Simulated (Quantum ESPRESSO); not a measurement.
**FePt (Tetraferroplatinum): which magnetic order is lowest**

Does FePt (Tetraferroplatinum) prefer parallel or opposed moments?

Program: Quantum ESPRESSO 7.5. Level of theory: PBEsol; plane waves with GBRV 1.5 PBEsol potentials, no spin-orbit coupling. Results are calculated unless marked as measured.

## Step 1: The starting structure

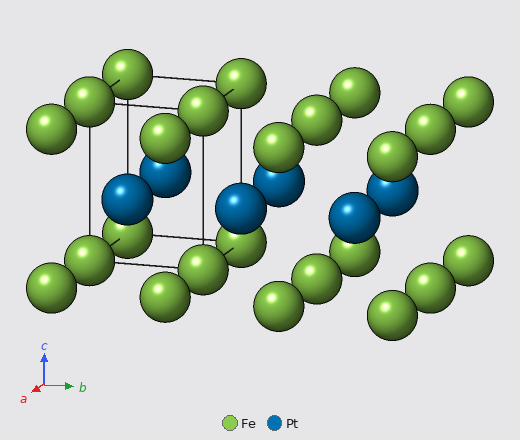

Start, viewed slightly off an axis; iron green, platinum blue. 2×3×1 cells are drawn. Some periodic images of atoms are drawn too.

The cell comes from the Crystallography Open Database.

## Step 2: Start 1: ferro +

The signs are those of the starting moments on the seeded atoms, the atoms that are given a moment.

File pw.in:

```
&CONTROL
  calculation = 'scf'
  prefix = 'pwscf'
  outdir = './tmp'
  pseudo_dir = './pseudo'
  disk_io = 'nowf'
/
&SYSTEM
  ibrav = 0
  celldm(1) = 8
  nat = 2
  ntyp = 2
  ecutwfc = 40
  ecutrho = 280
  nbnd = 24
  occupations = 'smearing'
  smearing = 'fd'
  degauss = 0.00734986
  nspin = 2
  starting_magnetization(1) = 0.175
  starting_magnetization(2) = 0
/
&ELECTRONS
  conv_thr = 4d-09
  electron_maxstep = 150
  mixing_beta = 0.3
/
ATOMIC_SPECIES
Fe     55.8450 fe_pbesol_v1.5.uspp.F.UPF
Pt    195.0840 pt_pbesol_v1.4.uspp.F.UPF
CELL_PARAMETERS alat
   0.6433336375523    0.0000000000000    0.0000000000000
   0.0000000000000    0.6433336375523    0.0000000000000
   0.0000000000000    0.0000000000000    0.8787226479510
ATOMIC_POSITIONS crystal
Fe      0.0000000000    0.0000000000    0.0000000000
Pt      0.5000000000    0.5000000000    0.5000000000
K_POINTS automatic
12 12 10 0 0 0
```

Launch:

```sh
$ OMP_NUM_THREADS=1 mpirun -n 4 pw.x -nk 4 -in pw.in > pw.out
```

Log:

```text
Program PWSCF v.7.5 starts

     Message from routine setup:
     using ibrav=0 with symmetry is DISCOURAGED, use correct ibrav instead

     K-points division:     npool     =       4
     Subspace diagonalization in iterative solution of the eigenvalue problem:

     G-vector sticks info
     --------------------
     sticks:   dense  smooth     PW     G-vecs:    dense   smooth      PW
     Sum         593     341    109                14725     6385    1205

     Using Slab Decomposition

     bravais-lattice index     =            0
     lattice parameter (alat)  =       8.0000  a.u.
     unit-cell volume          =     186.2063 (a.u.)^3
     number of atoms/cell      =            2
     number of atomic types    =            2
     number of electrons       =        32.00
     number of Kohn-Sham states=           24
     kinetic-energy cutoff     =      40.0000  Ry
     charge density cutoff     =     280.0000  Ry
     scf convergence threshold =      4.0E-09
     mixing beta               =       0.3000
     number of iterations used =            8  plain     mixing
     Exchange-correlation= SLA  PW   PSX  PSC
                           (   1   4  10   8   0   0   0)

     celldm(1)=   8.000000  celldm(2)=   0.000000  celldm(3)=   0.000000
     celldm(4)=   0.000000  celldm(5)=   0.000000  celldm(6)=   0.000000

     crystal axes: (cart. coord. in units of alat)
               a(1) = (   0.643334   0.000000   0.000000 )
               a(2) = (   0.000000   0.643334   0.000000 )
               a(3) = (   0.000000   0.000000   0.878723 )

     reciprocal axes: (cart. coord. in units 2 pi/alat)
               b(1) = (  1.554403  0.000000  0.000000 )
               b(2) = (  0.000000  1.554403  0.000000 )
               b(3) = (  0.000000  0.000000  1.138016 )

     PseudoPot. # 1 for Fe read from file:
     fe_pbesol_v1.5.uspp.F.UPF
     Pseudo is Ultrasoft + core correction, Zval = 16.0
     Generated by new atomic code, or converted to UPF format
     Using radial grid of  861 points,  6 beta functions with:
                l(1) =   0
                l(2) =   0
                l(3) =   1
                l(4) =   1
                l(5) =   2
                l(6) =   2
     Q(r) pseudized with  8 coefficients,  rinner =    1.000   1.000   1.000
                                                       1.000   1.000

     PseudoPot. # 2 for Pt read from file:
     pt_pbesol_v1.4.uspp.F.UPF
     Pseudo is Ultrasoft + core correction, Zval = 16.0
     Generated by new atomic code, or converted to UPF format
     Using radial grid of  985 points,  6 beta functions with:
                l(1) =   0
                l(2) =   0
                l(3) =   1
                l(4) =   1
                l(5) =   2
                l(6) =   2
     Q(r) pseudized with  8 coefficients,  rinner =    1.300   1.300   1.300
                                                       1.300   1.300

     atomic species   valence    mass     pseudopotential
     Fe               16.00    55.84500     Fe( 1.00)
     Pt               16.00   195.08400     Pt( 1.00)

     Starting magnetic structure
     atomic species   magnetization
     Fe              0.175
     Pt              0.000

     16 Sym. Ops., with inversion, found

   Cartesian axes

     site n.     atom                  positions (alat units)
         1        Fe     tau(   1) = (   0.0000000   0.0000000   0.0000000  )
         2        Pt     tau(   2) = (   0.3216668   0.3216668   0.4393613  )

     number of k points=   168  Fermi-Dirac smearing, width (Ry)=  0.0073

     Number of k-points >= 100: set verbosity='high' to print them.

     Dense  grid:    14725 G-vectors     FFT dimensions: (  27,  27,  40)

     Smooth grid:     6385 G-vectors     FFT dimensions: (  24,  24,  30)

     Check: negative core charge=   -0.000027
     Generating pointlists ...
     new r_m :   0.2609 (alat units)  2.0870 (a.u.) for type    1
     new r_m :   0.2609 (alat units)  2.0870 (a.u.) for type    2

     Initial potential from superposition of free atoms

     starting charge      30.5000, renormalised to      32.0000

     negative rho (up, down):  9.791E-02 9.798E-02
     Starting wfcs are   25 randomized atomic wfcs

     Self-consistent Calculation

     iteration #  1     ecut=    40.00 Ry     beta= 0.30
     Davidson diagonalization with overlap
     ethr =  1.00E-02,  avg # of iterations =  4.3

     negative rho (up, down):  9.069E-02 9.071E-02

     total energy              =    -458.27013588 Ry
     estimated scf accuracy    <       8.22317121 Ry

     total magnetization       =     0.75 Bohr mag/cell
     absolute magnetization    =     0.94 Bohr mag/cell

     iteration #  2     ecut=    40.00 Ry     beta= 0.30
     Davidson diagonalization with overlap
     ethr =  1.00E-02,  avg # of iterations =  2.1

     negative rho (up, down):  9.139E-02 9.138E-02

     total energy              =    -459.71322247 Ry
     estimated scf accuracy    <      14.13869988 Ry

     total magnetization       =     0.78 Bohr mag/cell
     absolute magnetization    =     0.86 Bohr mag/cell

     iteration #  3     ecut=    40.00 Ry     beta= 0.30
     Davidson diagonalization with overlap
     ethr =  1.00E-02,  avg # of iterations =  2.0

     negative rho (up, down):  9.095E-02 9.012E-02

     total energy              =    -460.72653145 Ry
     estimated scf accuracy    <       0.27811466 Ry

     total magnetization       =     2.91 Bohr mag/cell
     absolute magnetization    =     2.95 Bohr mag/cell

     [... further iterations left out ...]

     iteration # 11     ecut=    40.00 Ry     beta= 0.30
     Davidson diagonalization with overlap
     ethr =  1.52E-09,  avg # of iterations =  4.1

     negative rho (up, down):  9.057E-02 8.666E-02

     total energy              =    -460.78254209 Ry
     estimated scf accuracy    <       0.00000672 Ry

     total magnetization       =     3.34 Bohr mag/cell
     absolute magnetization    =     3.50 Bohr mag/cell

     iteration # 12     ecut=    40.00 Ry     beta= 0.30
     Davidson diagonalization with overlap
     ethr =  1.52E-09,  avg # of iterations =  2.1

     negative rho (up, down):  9.058E-02 8.665E-02

     total energy              =    -460.78254289 Ry
     estimated scf accuracy    <       0.00000013 Ry

     total magnetization       =     3.34 Bohr mag/cell
     absolute magnetization    =     3.49 Bohr mag/cell

     iteration # 13     ecut=    40.00 Ry     beta= 0.30
     Davidson diagonalization with overlap
     ethr =  4.15E-10,  avg # of iterations =  1.5

     negative rho (up, down):  9.058E-02 8.665E-02

     total energy              =    -460.78254295 Ry
     estimated scf accuracy    <       0.00000003 Ry

     total magnetization       =     3.34 Bohr mag/cell
     absolute magnetization    =     3.50 Bohr mag/cell

     iteration # 14     ecut=    40.00 Ry     beta= 0.30
     Davidson diagonalization with overlap
     ethr =  9.80E-11,  avg # of iterations =  1.2

     negative rho (up, down):  9.058E-02 8.665E-02

     Magnetic moment per site  (integrated on atomic sphere of radius R)
     atom   1 (R=0.261)  charge= 14.7153  magn=  2.9981
     atom   2 (R=0.261)  charge= 13.7918  magn=  0.3907

     End of self-consistent calculation

     Number of k-points >= 100: set verbosity='high' to print the bands.

     the Fermi energy is    19.8335 ev

!    total energy              =    -460.78254296 Ry
     estimated scf accuracy    <          9.6E-10 Ry
     smearing contrib. (-TS)   =      -0.00351253 Ry
     internal energy E=F+TS    =    -460.77903044 Ry

     The total energy is F=E-TS. E is the sum of the following terms:
     one-electron contribution =    -144.08195755 Ry
     hartree contribution      =      95.20340559 Ry
     xc contribution           =     -85.62706725 Ry
     ewald contribution        =    -326.27341122 Ry

     total magnetization       =     3.34 Bohr mag/cell
     absolute magnetization    =     3.50 Bohr mag/cell

     convergence has been achieved in  14 iterations

=------------------------------------------------------------------------------=
   JOB DONE.
=------------------------------------------------------------------------------=
```

Wall time 69 s (4 MPI ranks of Intel Xeon at 2.50GHz (Skylake/Cascade Lake), shared host); peak memory 0.38 GiB.

Spin moment in the atom's sphere by atom:

```tsv
atom	spin moment in the atom's sphere (μB)
Fe1	3.00
Pt2	0.39
```

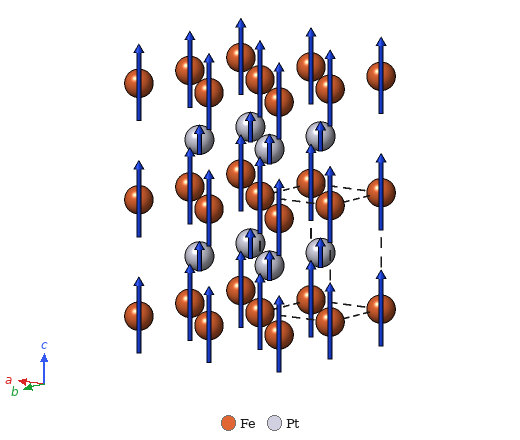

Spin moment in the atom's sphere as arrows, the longest 3.00 μB. Up and down stand for the sign. Arrows give size and sign along the axis of quantisation, drawn up and down the page. Each arrow also spans its atom, so small moments look longer than they are. 2×2×2 cells are drawn. Some periodic images of atoms are drawn too.

Numbers from this step:

```yaml
smearing_term_ts: 0.04779 eV
magnetization: 3.338 μB
absolute_magnetization: 3.496 μB
final_state: ferromagnetic
```

## Step 3: Start 2: antiferro q=(0,1/2,1/2) +−

The cell is doubled to 4 atoms to hold this order. The wavevector q is in fractions of the reciprocal vectors of the crystal's primitive cell, as the cells of these inputs are built from it; moments change sign between cells as cos(2π q·R).

File pw.in:

```
&CONTROL
  calculation = 'scf'
  prefix = 'pwscf'
  outdir = './tmp'
  pseudo_dir = './pseudo'
  disk_io = 'nowf'
/
&SYSTEM
  ibrav = 0
  celldm(1) = 8
  nat = 4
  ntyp = 3
  ecutwfc = 40
  ecutrho = 280
  nbnd = 42
  occupations = 'smearing'
  smearing = 'fd'
  degauss = 0.00734986
  nspin = 2
  starting_magnetization(1) = 0.175
  starting_magnetization(2) = -0.175
  starting_magnetization(3) = 0
/
&ELECTRONS
  conv_thr = 8d-09
  electron_maxstep = 150
  mixing_beta = 0.3
/
ATOMIC_SPECIES
Fe1    55.8450 fe_pbesol_v1.5.uspp.F.UPF
Fe2    55.8450 fe_pbesol_v1.5.uspp.F.UPF
Pt    195.0840 pt_pbesol_v1.4.uspp.F.UPF
CELL_PARAMETERS alat
   0.6433336375523    0.0000000000000    0.0000000000000
   0.0000000000000    1.2866672751046    0.0000000000000
   0.0000000000000    0.6433336375523    0.8787226479510
ATOMIC_POSITIONS crystal
Fe1     0.0000000000    0.0000000000    0.0000000000
Fe2     0.0000000000    0.5000000000    0.0000000000
Pt      0.5000000000    0.0000000000    0.5000000000
Pt      0.5000000000    0.5000000000    0.5000000000
K_POINTS automatic
12 9 9 0 0 0
```

Log:

```text
[banner, memory and clock lines left out]
Program PWSCF v.7.5 starts

     Message from routine setup:
     using ibrav=0 with symmetry is DISCOURAGED, use correct ibrav instead

     bravais-lattice index     =            0
     lattice parameter (alat)  =       8.0000  a.u.
     unit-cell volume          =     372.4125 (a.u.)^3
     number of atoms/cell      =            4
     number of atomic types    =            3
     number of electrons       =        64.00
     number of Kohn-Sham states=           42
     kinetic-energy cutoff     =      40.0000  Ry
     charge density cutoff     =     280.0000  Ry
     scf convergence threshold =      8.0E-09
     mixing beta               =       0.3000
     number of iterations used =            8  plain     mixing
     Exchange-correlation= SLA  PW   PSX  PSC
                           (   1   4  10   8   0   0   0)

     celldm(1)=   8.000000  celldm(2)=   0.000000  celldm(3)=   0.000000
     celldm(4)=   0.000000  celldm(5)=   0.000000  celldm(6)=   0.000000

     crystal axes: (cart. coord. in units of alat)
               a(1) = (   0.643334   0.000000   0.000000 )
               a(2) = (   0.000000   1.286667   0.000000 )
               a(3) = (   0.000000   0.643334   0.878723 )

     reciprocal axes: (cart. coord. in units 2 pi/alat)
               b(1) = (  1.554403  0.000000  0.000000 )
               b(2) = (  0.000000  0.777202 -0.569008 )
               b(3) = (  0.000000  0.000000  1.138016 )

     PseudoPot. # 1 for Fe read from file:
     fe_pbesol_v1.5.uspp.F.UPF
     Pseudo is Ultrasoft + core correction, Zval = 16.0

     PseudoPot. # 2 for Fe read from file:
     fe_pbesol_v1.5.uspp.F.UPF
     Pseudo is Ultrasoft + core correction, Zval = 16.0

     PseudoPot. # 3 for Pt read from file:
     pt_pbesol_v1.4.uspp.F.UPF
     Pseudo is Ultrasoft + core correction, Zval = 16.0

     atomic species   valence    mass     pseudopotential
     Fe1              16.00    55.84500     Fe( 1.00)
     Fe2              16.00    55.84500     Fe( 1.00)
     Pt               16.00   195.08400     Pt( 1.00)

     Starting magnetic structure
     atomic species   magnetization
     Fe1             0.175
     Fe2            -0.175
     Pt              0.000

      8 Sym. Ops., with inversion, found

   Cartesian axes

     site n.     atom                  positions (alat units)
         1        Fe1    tau(   1) = (   0.0000000   0.0000000   0.0000000  )
         2        Fe2    tau(   2) = (   0.0000000   0.6433336   0.0000000  )
         3        Pt     tau(   3) = (   0.3216668   0.3216668   0.4393613  )
         4        Pt     tau(   4) = (   0.3216668   0.9650005   0.4393613  )

     number of k points=   175  Fermi-Dirac smearing, width (Ry)=  0.0073

     Number of k-points >= 100: set verbosity='high' to print them.

     Dense  grid:    29461 G-vectors     FFT dimensions: (  27,  60,  48)

     Smooth grid:    12749 G-vectors     FFT dimensions: (  24,  45,  36)

     Check: negative core charge=   -0.000028
     Generating pointlists ...
     new r_m :   0.2609 (alat units)  2.0870 (a.u.) for type    1
     new r_m :   0.2609 (alat units)  2.0870 (a.u.) for type    2
     new r_m :   0.2609 (alat units)  2.0870 (a.u.) for type    3

     Initial potential from superposition of free atoms

     starting charge      61.0000, renormalised to      64.0000

     negative rho (up, down):  1.923E-01 1.923E-01
     Starting wfcs are   50 randomized atomic wfcs

     Self-consistent Calculation

     iteration #  1     ecut=    40.00 Ry     beta= 0.30
     Davidson diagonalization with overlap
     ethr =  1.00E-02,  avg # of iterations =  2.2

     negative rho (up, down):  1.782E-01 1.782E-01

     total energy              =    -916.23382664 Ry
     estimated scf accuracy    <      17.07151923 Ry

     total magnetization       =     0.00 Bohr mag/cell
     absolute magnetization    =     1.74 Bohr mag/cell

     iteration #  2     ecut=    40.00 Ry     beta= 0.30
     Davidson diagonalization with overlap
     ethr =  1.00E-02,  avg # of iterations =  3.0

     negative rho (up, down):  1.796E-01 1.796E-01

     total energy              =    -919.51262326 Ry
     estimated scf accuracy    <      29.53110472 Ry

     total magnetization       =     0.00 Bohr mag/cell
     absolute magnetization    =     1.70 Bohr mag/cell

     [... further iterations left out ...]

     iteration # 17     ecut=    40.00 Ry     beta= 0.30
     Davidson diagonalization with overlap
     ethr =  5.14E-11,  avg # of iterations =  1.9

     negative rho (up, down):  1.744E-01 1.744E-01

     total energy              =    -921.53767402 Ry
     estimated scf accuracy    <       0.00000002 Ry

     total magnetization       =    -0.00 Bohr mag/cell
     absolute magnetization    =     6.24 Bohr mag/cell

     iteration # 18     ecut=    40.00 Ry     beta= 0.30
     Davidson diagonalization with overlap
     ethr =  2.79E-11,  avg # of iterations =  1.7

     negative rho (up, down):  1.744E-01 1.744E-01

     Magnetic moment per site  (integrated on atomic sphere of radius R)
     atom   1 (R=0.261)  charge= 14.7125  magn=  2.9713
     atom   2 (R=0.261)  charge= 14.7125  magn= -2.9713
     atom   3 (R=0.261)  charge= 13.7888  magn=  0.0000
     atom   4 (R=0.261)  charge= 13.7888  magn=  0.0000

     End of self-consistent calculation

     Number of k-points >= 100: set verbosity='high' to print the bands.

     the Fermi energy is    19.9549 ev

!    total energy              =    -921.53767403 Ry
     estimated scf accuracy    <          9.7E-10 Ry
     smearing contrib. (-TS)   =      -0.01144803 Ry
     internal energy E=F+TS    =    -921.52622600 Ry

     The total energy is F=E-TS. E is the sum of the following terms:
     one-electron contribution =    -288.04311010 Ry
     hartree contribution      =     190.28346593 Ry
     xc contribution           =    -171.21975939 Ry
     ewald contribution        =    -652.54682244 Ry

     total magnetization       =     0.00 Bohr mag/cell
     absolute magnetization    =     6.24 Bohr mag/cell

     convergence has been achieved in  18 iterations
```

It took 5.9 min on 4 MPI ranks; peak memory 0.74 GiB; 23 min of CPU time.

Spin moment in the atom's sphere by atom:

```tsv
atom	spin moment in the atom's sphere (μB)
Fe1	2.97
Fe2	-2.97
Pt3	0.00
Pt4	0.00
```

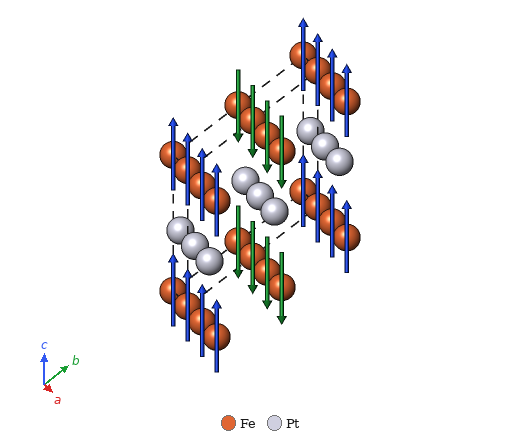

Spin moment in the atom's sphere as arrows, the longest 2.97 μB. Up and down stand for the sign. Arrows give size and sign along the axis of quantisation, drawn up and down the page. The two directions have two colours. 3×1×1 cells are drawn. Some periodic images of atoms are drawn too.

Read from the output:

* smearing term TS: 0.1558 eV
* magnetization: 0 μB
* absolute magnetization: 6.236 μB
* final state: antiferromagnetic

(Part 1 of 2 ends here.)

[Logs and program files are shortened in this print: banners, set-up blocks, solver, clock and traceback lines can be left out without a mark of their own.]

[Logs are printed without paths, hosts, clocks, repeated set-up lines and the standing remarks that a program may print on its own settings, such as how far it seeks lower states.]

[Hosts, paths, dates, database ids (printed as entryN), source tags and the programs' standing remarks are cut or masked in the printed files.]

[Where a cell is said to come from a database of computed structures, the database is the Materials Project.]
